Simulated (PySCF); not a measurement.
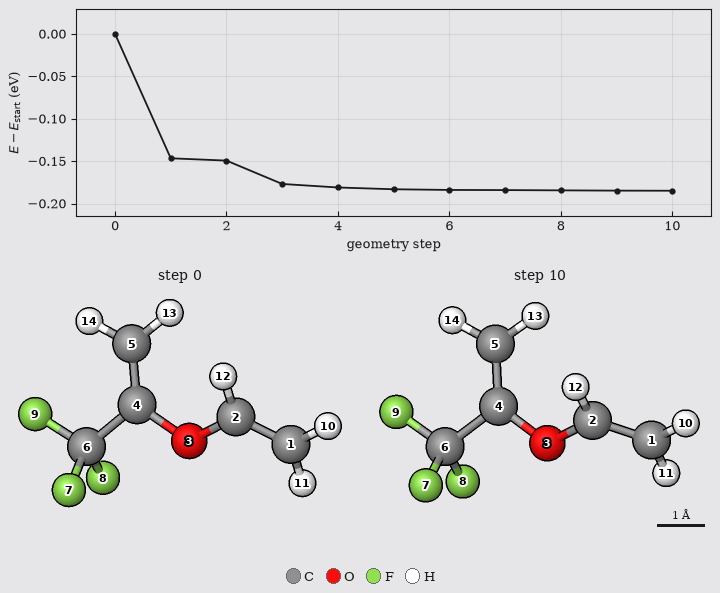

First and last geometry of a relaxation of C$_{5}$H$_{5}$F$_{3}$O, with the history of the run. The picture is a ball-and-stick view, seen from a free direction.

The start comes from GFN2-xTB. Its atoms were then displaced at random by about 0.01 Å.

Level of theory: PBE0-D3(BJ)/def2-SVP geometry optimisation, gas phase in PySCF 2.14.0, density-fitted response routines. 

**What do the curves and the structures tell?**

It converged. The atom that moves furthest after the best rigid fit is H12 (0.34 Å). Largest moves by element: H 0.34 Å, F 0.14 Å, C 0.11 Å, O 0.07 Å. Near-neighbour distances that change, for instance: O3–C4 1.399 → 1.348 Å, C1–H11 1.053 → 1.092 Å, C5–H14 1.063 → 1.089 Å, C4–C6 1.488 → 1.510 Å. Among the angles between lasting bonds that change: C2–C1–H11 124.0° → 121.1°, F8–C6–F9 105.3° → 108.0°, H13–C5–H14 116.3° → 118.9°. After 10 geometry steps the energy has fallen by 0.185 eV. Cost: 2.7 min on 1 thread of Intel(R) Xeon(R) Processor @ 2.70GHz (shared host).
